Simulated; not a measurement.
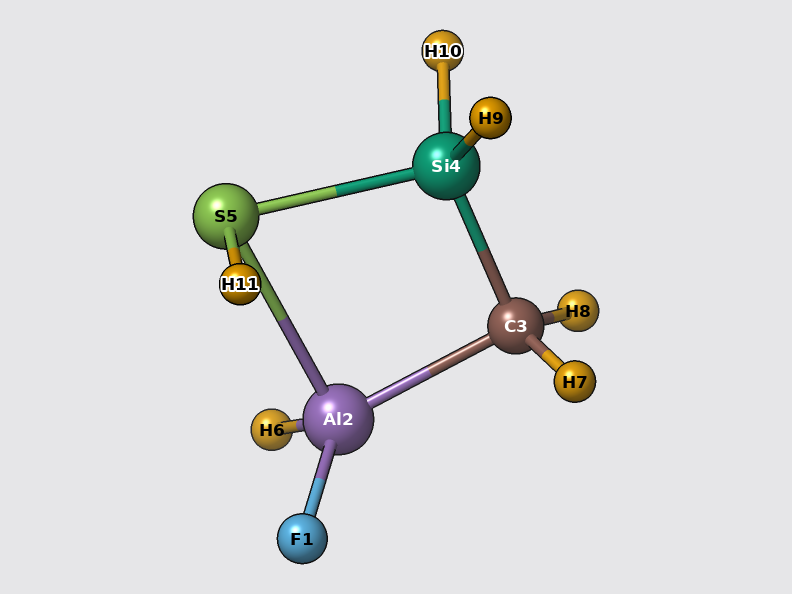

The computed structure is the end point of a PBE0-D4/def2-TZVP optimisation. No frequency run is at hand to confirm it as a minimum.

Q: What is the geometry at C3?

A: C3 has 4 neighbours (Al2 at 1.99, Si4 at 1.83, H7 at 1.09, H8 at 1.09 Å); the arrangement is tetrahedral.

Q: How are the neighbours of atom 4 arranged?

A: Si4 has 4 neighbours (C3 at 1.83, S5 at 2.22, H9 at 1.48, H10 at 1.48 Å); the arrangement is tetrahedral.

Q: How are the neighbours of atom 5 arranged?

A: S5 has 3 neighbours (Al2 at 2.56, Si4 at 2.22, H11 at 1.35 Å); the arrangement is trigonal pyramidal.

Q: What is the dihedral angle Al2–C3–Si4–S5?

A: 8° in size, that is syn (eclipsed).

Cost: the PBE0-D4/def2-TZVP relaxation behind this (11 atoms in its input) took 37 s of wall time on 4 threads of Intel Xeon Platinum 8488C. The host was shared, and the program was a development build.
